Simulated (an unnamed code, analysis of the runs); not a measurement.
# From contact to tunnelling in a linear Bi-P chain, part 4 of 4

How fast does the current decay across a gap in a linear Bi-P chain?

unnamed code; DFT PBE, plane waves, PAW; relaxation of a chain's period (the session's first sound run).

So far, conductance of the junction (G₀): step 4 (transmission between the leads, stretch of the bond -0.2 Å) 2.93; step 7 (stretch of the bond 0.7 Å) 1.91; step 8 (stretch of the bond 1.2 Å) 0.809; step 9 (stretch of the bond 1.8 Å) 0.224; step 11 (stretch of the bond 2.5 Å) 0.0454.

**12. Transmission between the leads, stretch of the bond 3.3 Å**

Level of this step: DFT PBE, plane waves, PAW; transmission of a junction in a chain (unnamed code).

The bond is now opened by 3.3 Å, the other bonds kept.

The cell differs from the one that the last finished run ended in (c 32.852 → 33.652 Å).

input.yaml

```yaml
crystal:
  lattice:
    - [7.5, 0.0, 0.0]
    - [0.0, 7.5, 0.0]
    - [0.0, 0.0, 33.6516694125]
  atoms:
    - { symbol: Bi, position: [0.5, 0.5, 0.0] }
    - { symbol: P, position: [0.5, 0.5, 0.075161376] }
    - { symbol: Bi, position: [0.5, 0.5, 0.150322752] }
    - { symbol: P, position: [0.5, 0.5, 0.225484129] }
    - { symbol: Bi, position: [0.5, 0.5, 0.300645505] }
    - { symbol: P, position: [0.5, 0.5, 0.375806881] }
    - { symbol: Bi, position: [0.5, 0.5, 0.549031743] }
    - { symbol: P, position: [0.5, 0.5, 0.624193119] }
    - { symbol: Bi, position: [0.5, 0.5, 0.699354495] }
    - { symbol: P, position: [0.5, 0.5, 0.774515871] }
    - { symbol: Bi, position: [0.5, 0.5, 0.849677248] }
    - { symbol: P, position: [0.5, 0.5, 0.924838624] }
kpoints:
  mp_grid: { grid: [1, 1, 4] }
scf:
  occupations: { method: fermi_dirac, width: 0.05 }
hamiltonian:
  xc: pbe
output:
  transmission:
    e_range: [-2, 2]
    de: 0.035
    kmesh: [1, 1]
    reduced_basis: true
    leads: [[10, 0]]
  dos: { projected: true, e_range: [-4, 3] }
  write_potential: true
  write_density: true
  volumetric_format: npy
```

The run is started by

```sh
$ dft run input.yaml --threads 4 --pin off --max-ram 8192MiB --backend cpu --events-out ev --progress --plain --runs-dir out
```

Numbers of over 12 decimals in the logs are rounded to 6 here.

The program printed:

```text
[...]
Crystal: 12 atoms, lattice volume = 1892.906 Å³
Basis set: ecut = 420 eV, 37049 PW (Γ)
Bands: 72, of which v1, the nominal top of the filled ones, is band 60 counted from 1 (59 counted from 0)
Symmetry: 8 space group operations
[...]
k-points: 3 of 4 (time reversal used)
[...]
basis      : 497 plane waves across, 43 finite elements along
  points     : 1, standing for a mesh of 1 x 1
[...]
filled         : 6.4 meV over the level at which it is neutral
    channels       : 3.000000e0 a spin
[...]
junction   : crystal 0 to crystal 0, 1.96 to 30.56 Å
    transmission   : 7.199395e-3 a spin
[...]
conductance    : 9.9301e11 S/m² at 300 K (9.9334e11 on every other energy)
[...]
resistance     : 1.0046e0 Ω µm² beyond half of each lead's own
[key lines of the parts left out:]
SCF converged after 15 iterations
Free energy (F): -78896.752969 eV
Fermi energy:    -2.496817 eV
```

It took 31 s on 4 threads of Intel Xeon 6975P-C (Granite Rapids), shared host; peak memory 2.1 GiB; 1.8 min of CPU time.

The conductance is 0.00721 G₀, with 3 channels a spin open in the lead. The conductance is 0.16 times that of the last run that gave one. The lead's Hamiltonian steps by 105.8 meV, which the program calls too much for a lead. The largest term of the program's error estimate is 18 %.

**13. Transmission between the leads, stretch of the bond 4.2 Å**

The bond is now opened by 4.2 Å, the other bonds kept.

The cell differs from the one that the last finished run ended in (c 33.652 → 34.552 Å).

input.yaml, the sections that differ from step 12:

```yaml
crystal:
  lattice:
    - [7.5, 0.0, 0.0]
    - [0.0, 7.5, 0.0]
    - [0.0, 0.0, 34.5516694125]
  atoms:
    - { symbol: Bi, position: [0.5, 0.5, 0.0] }
    - { symbol: P, position: [0.5, 0.5, 0.073203577] }
    - { symbol: Bi, position: [0.5, 0.5, 0.146407154] }
    - { symbol: P, position: [0.5, 0.5, 0.21961073] }
    - { symbol: Bi, position: [0.5, 0.5, 0.292814307] }
    - { symbol: P, position: [0.5, 0.5, 0.366017884] }
    - { symbol: Bi, position: [0.5, 0.5, 0.560778539] }
    - { symbol: P, position: [0.5, 0.5, 0.633982116] }
    - { symbol: Bi, position: [0.5, 0.5, 0.707185693] }
    - { symbol: P, position: [0.5, 0.5, 0.78038927] }
    - { symbol: Bi, position: [0.5, 0.5, 0.853592846] }
    - { symbol: P, position: [0.5, 0.5, 0.926796423] }
# kpoints, scf, hamiltonian, output: as in step 12
```

The program printed:

```text
[...]
Crystal: 12 atoms, lattice volume = 1943.531 Å³
Basis set: ecut = 420 eV, 38011 PW (Γ)
Bands: 72, of which v1, the nominal top of the filled ones, is band 60 counted from 1 (59 counted from 0)
Symmetry: 8 space group operations
[...]
k-points: 3 of 4 (time reversal used)
[...]
basis      : 497 plane waves across, 44 finite elements along
  points     : 1, standing for a mesh of 1 x 1
[...]
filled         : 5.1 meV under the level at which it is neutral
    channels       : 3.000000e0 a spin
[...]
junction   : crystal 0 to crystal 0, 3.10 to 32.59 Å
    transmission   : 8.979179e-4 a spin
[...]
conductance    : 1.2414e11 S/m² at 300 K (1.2421e11 on every other energy)
[...]
resistance     : 8.0528e0 Ω µm² beyond half of each lead's own
[key lines of the parts left out:]
SCF converged after 15 iterations
Free energy (F): -78896.741620 eV
Fermi energy:    -2.549958 eV
```

The job ended after 30 s (4 threads; peak memory 2.1 GiB; 1.8 min of CPU time).

Transmission, one spin against energy, zero at the Fermi level:

```csv
energy (eV),"transmission, one spin"
-2.0000,1.0e-4
-1.7550,1.3e-4
-1.5100,1.7e-4
-1.2650,2.3e-4
-0.9850,3.0e-4
-0.7400,3.9e-4
-0.4950,4.7e-4
-0.2500,6.3e-4
-0.0050,9.0e-4
0.2400,0.00110
0.4850,0.00134
0.7650,0.00174
1.0100,0.00221
1.2550,0.00279
1.5000,0.00331
1.5700,0.00336
1.7450,0.00249
```

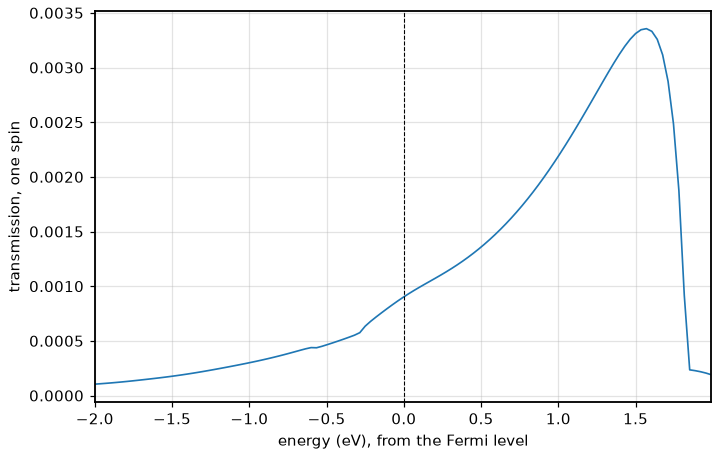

Transmission, one spin against energy.

The conductance is 9.0e-4 G₀, with 3 channels a spin open in the lead. The conductance is 0.13 times that of the last run that gave one. The lead's Hamiltonian steps by 106.5 meV, which the program calls too much for a lead. The largest term of the program's error estimate is 22 %.

**14. Side by side**

Times are for 4 threads of Intel Xeon 6975P-C (Granite Rapids), shared host. Results by setting:

```csv
no.,stretch of the bond (Å),conductance at 300 K (G₀),time,memory (GiB)
1,-0.2,2.927,25 s,1.9
2,0.3,2.792,26 s,1.9
3,0.7,1.914,26 s,1.9
4,1.2,0.8085,33 s,1.9
5,1.8,0.2238,31 s,2.0
6,2.5,0.04544,30 s,2.0
7,3.3,0.007209,31 s,2.1
8,4.2,9.01e-4,30 s,2.1
```

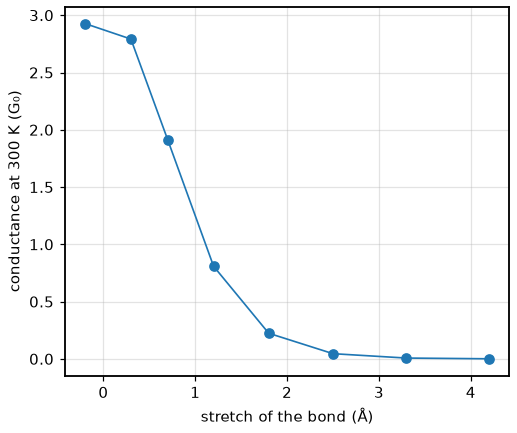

The series as plots.

The runs together. The transmission by energy, zero at the Fermi level:

```csv
energy (eV),-0.2,0.3,1.2,1.8,3.3,4.2
-2.0000,0.972,0.923,0.252,0.0602,0.00117,1.0e-4
-1.7550,2.19,1.65,0.288,0.0696,0.00145,1.3e-4
-1.5100,2.58,2.07,0.331,0.0818,0.00180,1.7e-4
-1.2650,2.69,2.31,0.393,0.0971,0.00227,2.3e-4
-0.9850,2.73,2.36,0.430,0.111,0.00286,3.0e-4
-0.7400,2.79,2.42,0.451,0.122,0.00344,3.9e-4
-0.4950,0.974,0.935,0.345,0.110,0.00381,4.7e-4
-0.2500,2.88,2.66,0.519,0.149,0.00508,6.3e-4
-0.0400,2.93,2.79,0.797,0.219,0.00698,8.6e-4
-0.0050,2.93,2.79,0.812,0.224,0.00720,9.0e-4
0.0650,2.93,2.79,0.825,0.231,0.00758,9.6e-4
0.2400,2.91,2.76,0.798,0.229,0.00826,0.00110
0.4850,2.89,2.70,0.731,0.220,0.00923,0.00134
0.7650,2.87,2.66,0.702,0.224,0.0109,0.00174
1.0100,2.86,2.66,0.712,0.236,0.0130,0.00221
1.2550,2.85,2.64,0.715,0.242,0.0153,0.00279
1.5000,2.81,2.58,0.658,0.229,0.0167,0.00331
1.7450,2.61,2.17,0.436,0.155,0.0107,0.00249
```

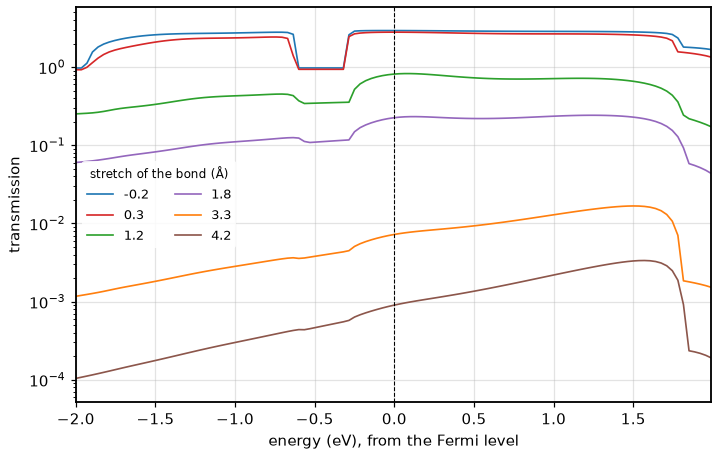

Transmission, plotted against energy.

**15. The trend**

This step: exponential fit of the tunnelling conductance (analysis of the runs above).

A straight line through the logarithm tests for exponential decay.

Table of conductance of the junction by stretch of one bond:

```csv
stretch of one bond (Å),conductance of the junction (G₀)
1.800,0.224
2.500,0.0454
3.300,0.00721
4.200,9.0e-4
```

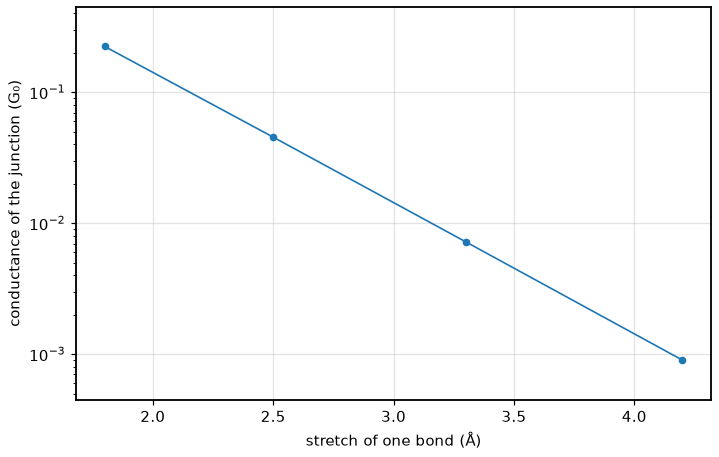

Conductance of the junction, plotted against stretch of one bond.

Least-squares line through the logarithm of the conductance of the junction (ln values against stretch of one bond). The fit:

```csv
slope,intercept,r.m.s. residual,points
-2.298,2.647,0.0064,4
```

By hand, from the two widest gaps: β = ln(0.00721 / 9.0e-4) / 0.9 Å = 2.31 per Å. With G ∝ exp(−2κd), κ = 1.155 Å⁻¹, and a flat barrier of ħ²κ²/2m = 3.81 eV·Å² × κ² = 5.08 eV would give it.

**16. A repeat with changed settings**

This step: DFT PBE, plane waves, PAW; transmission of a junction in a chain; changed: output.transmission.e_range = [1, -1], scf.max_iter = 100 (unnamed code).

The input of the transmission run (1.2 Å) is made doubtful on purpose.

input.yaml

```yaml
crystal:
  lattice:
    - [7.5, 0.0, 0.0]
    - [0.0, 7.5, 0.0]
    - [0.0, 0.0, 31.5516694125]
  atoms:
    - { symbol: Bi, position: [0.5, 0.5, 0.0] }
    - { symbol: P, position: [0.5, 0.5, 0.080163929] }
    - { symbol: Bi, position: [0.5, 0.5, 0.160327858] }
    - { symbol: P, position: [0.5, 0.5, 0.240491787] }
    - { symbol: Bi, position: [0.5, 0.5, 0.320655716] }
    - { symbol: P, position: [0.5, 0.5, 0.400819645] }
    - { symbol: Bi, position: [0.5, 0.5, 0.519016426] }
    - { symbol: P, position: [0.5, 0.5, 0.599180355] }
    - { symbol: Bi, position: [0.5, 0.5, 0.679344284] }
    - { symbol: P, position: [0.5, 0.5, 0.759508213] }
    - { symbol: Bi, position: [0.5, 0.5, 0.839672142] }
    - { symbol: P, position: [0.5, 0.5, 0.919836071] }
kpoints:
  mp_grid: { grid: [1, 1, 4] }
scf:
  occupations: { method: fermi_dirac, width: 0.05 }
  max_iter: 100
hamiltonian:
  xc: pbe
output:
  transmission:
    e_range: [1, -1]
    de: 0.035
    kmesh: [1, 1]
    reduced_basis: true
    leads: [[10, 0]]
  dos: { projected: true, e_range: [-4, 3] }
  write_potential: true
  write_density: true
  volumetric_format: npy
```

The program printed:

```text
Error: invalid value for `output.transmission.e_range`: [1, -1] eV must be finite with min < max
```

It took 0.04 s on 4 threads; peak memory 0.099 GiB.

The program refused the input before any cycle.

The program's message: “Error: invalid value for `output.transmission.e_range`: [1, -1] eV must be finite with min < max”

The change that led to it: output.transmission.e_range = [1, -1].

**17. A repeat with changed settings: output.transmission.temperature = 400.0**

This step: DFT PBE, plane waves, PAW; transmission of a junction in a chain; changed: output.transmission.temperature = 400.0 (unnamed code).

The atoms of the transmission run (1.2 Å) are kept and the input is varied, to see whether the result depends on it.

Edit input.yaml of step 16 so:

```diff
@@ -22,3 +22,2 @@
   occupations: { method: fermi_dirac, width: 0.05 }
-  max_iter: 100
 hamiltonian:
@@ -27,3 +26,3 @@
   transmission:
-    e_range: [1, -1]
+    e_range: [-2, 2]
     de: 0.035
@@ -32,2 +31,3 @@
     leads: [[10, 0]]
+    temperature: 400.0
   dos: { projected: true, e_range: [-4, 3] }
```

The program printed:

```text
[...]
Crystal: 12 atoms, lattice volume = 1774.781 Å³
Basis set: ecut = 420 eV, 34665 PW (Γ)
Bands: 72, of which v1, the nominal top of the filled ones, is band 60 counted from 1 (59 counted from 0)
Symmetry: 8 space group operations
[...]
k-points: 3 of 4 (time reversal used)
[...]
SCF iter   1: F=—  HF=-78897.125305 eV  |F-HF|=—  |Δ(HF+E_count)|=         —  Δρ=3.23e-3  dr2=3.01e0  ethr=1.77e-3  ⟨swp⟩=7.3  Hψ=918  notcnv=0
[...]
SCF iter  12: F=-78897.017303 eV  HF=-78897.017303 eV  |F-HF|=3.57e-8  |Δ(HF+E_count)|=   2.08e-9  Δρ=6.15e-7  dr2=4.29e-8  ethr=8.33e-11  ⟨swp⟩=6.0  Hψ=562  notcnv=0
SCF 1 converged in 12 iterations: F = -78897.017303 eV  dr2 = 4.29e-8
[...]
transmission: 40 of 240 steps passed
transmission: 80 of 240 steps passed
[...]
transmission: 240 of 240 steps passed
[...]
SCF converged after 12 iterations
Free energy (F): -78897.017303 eV
[...]
Internal energy: -78896.886388 eV  (E = F + TS)
E sigma→0 (E₀):  -78896.951845 eV
Entropy (-TS):   -0.130914 eV (-10.910 meV/atom)
Fermi energy:    -2.364507 eV
[...]
--- Band table (eV) ---
  k-point 0: bands = [... 56 lower, -2.9160, -2.9160, -2.5820, -2.4903, -2.4903, -1.9540, -1.9540, -1.5792, ... 8 higher]
  k-point 1: bands = [... 56 lower, -2.9504, -2.9504, -2.4405, -2.4405, -2.3318, -2.0224, -2.0224, -1.5108, ... 8 higher]
  k-point 2: bands = [... 56 lower, -2.9843, -2.9843, -2.3827, -2.3827, -2.0926, -2.0926, -2.0735, -1.4425, ... 8 higher]
--- Transmission ---
  basis      : 497 plane waves across, 40 finite elements along
  points     : 1, standing for a mesh of 1 x 1
[...]
filled         : 2.0 meV over the level at which it is neutral
    channels       : 3.000000e0 a spin
[...]
junction   : crystal 0 to crystal 0, 1.96 to 28.46 Å
    transmission   : 8.117969e-1 a spin
[...]
conductance    : 1.1084e14 S/m² at 400 K (1.1084e14 on every other energy)
[...]
resistance     : 6.6012e-3 Ω µm² beyond half of each lead's own
```

Run time: 32 s. Hardware: 4 threads; peak memory 2 GiB; 1.9 min of CPU time.

This step gave:

```
energy at zero smearing                                      : -78896.9518 eV
transmission at the energy nearest the Fermi level, one spin : 0.8118
step of the lead's Hamiltonian                               : 91.1 meV
conductance of the lead as this run defines it               : 2.999 G₀
conductance of the junction                                  : 0.8047 G₀
```

Table of transmission, one spin by energy, zero at the Fermi level:

```csv
energy (eV),"transmission, one spin"
-2.0000,0.252
-1.7550,0.288
-1.5100,0.331
-1.2650,0.393
-0.9850,0.430
-0.7400,0.451
-0.7050,0.451
-0.4950,0.345
-0.2500,0.519
-0.0050,0.812
0.0650,0.825
0.2400,0.798
0.4850,0.731
0.7650,0.702
1.0100,0.712
1.2550,0.715
1.5000,0.658
1.7450,0.436
```

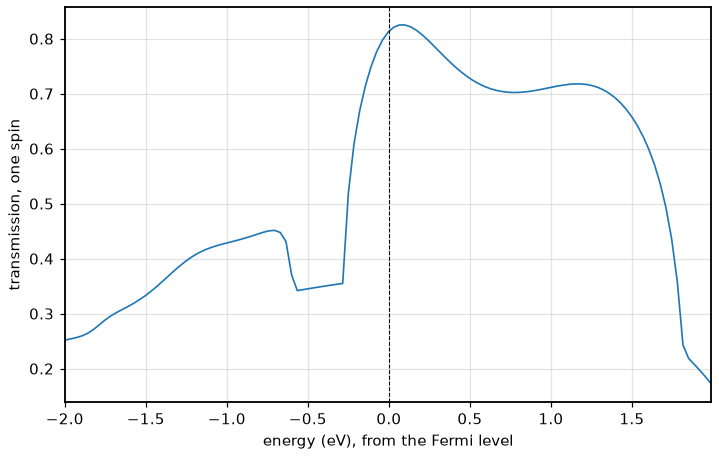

Transmission, one spin, plotted against energy.

It took 32 s against 33 s for the run it varies, and the conductance is 0.805 G₀ against 0.809 G₀.

The two runs compared:

```csv
quantity,this run,the run it varies,difference
conductance of the lead as this run defines it (G₀),2.9995,3.0000,-5.1e-4
conductance of the junction (G₀),0.80468,0.80853,-0.00385
```

**18. Outcome**

| Item | Value |
| --- | --- |
| conductance, bond stretched by -0.2 Å | 2.93 G₀ |
| conductance, bond stretched by 0.3 Å | 2.79 G₀ |
| conductance, bond stretched by 0.7 Å | 1.91 G₀ |
| conductance, bond stretched by 1.2 Å | 0.809 G₀ |
| conductance, bond stretched by 1.8 Å | 0.224 G₀ |
| conductance, bond stretched by 2.5 Å | 0.0454 G₀ |
| conductance, bond stretched by 3.3 Å | 0.00721 G₀ |
| conductance, bond stretched by 4.2 Å | 9.0e-4 G₀ |
| mean slope of −ln G over the 4 widest gaps | 2.30 per Å, one decade in 1.00 Å |

The conductance falls from 2.93 G₀ to 9.0e-4 G₀ as the bond goes from -0.2 to 4.2 Å of stretch. If the last points tunnel through a flat barrier, the slope of 2.30 per Å, fitted over the 4 widest gaps, answers to an apparent barrier of 5.0 eV; this is no work function, since the chain's confinement and orbital character enter. The other bonds were kept at the relaxed length, so the jump to contact of a real chain is absent. Transport is coherent and elastic here: the atoms are frozen, so scattering by vibrations plays no part. Spin-orbit coupling is left out, which matters for the bands of heavy atoms. In 9 runs the program finds the step of the lead's Hamiltonian too large, so longer leads may change the transmission. One term of the program's error estimate for a conductance, of a junction or of the perfect wire, reaches 22 % in this session.

[Logs are printed without paths, hosts, clocks, repeated set-up lines and the standing remarks that a program may print on its own settings, such as how far it seeks lower states.]

[Hosts, paths, dates, database ids (printed as entryN), source tags and the programs' standing remarks are cut or masked in the printed files.]
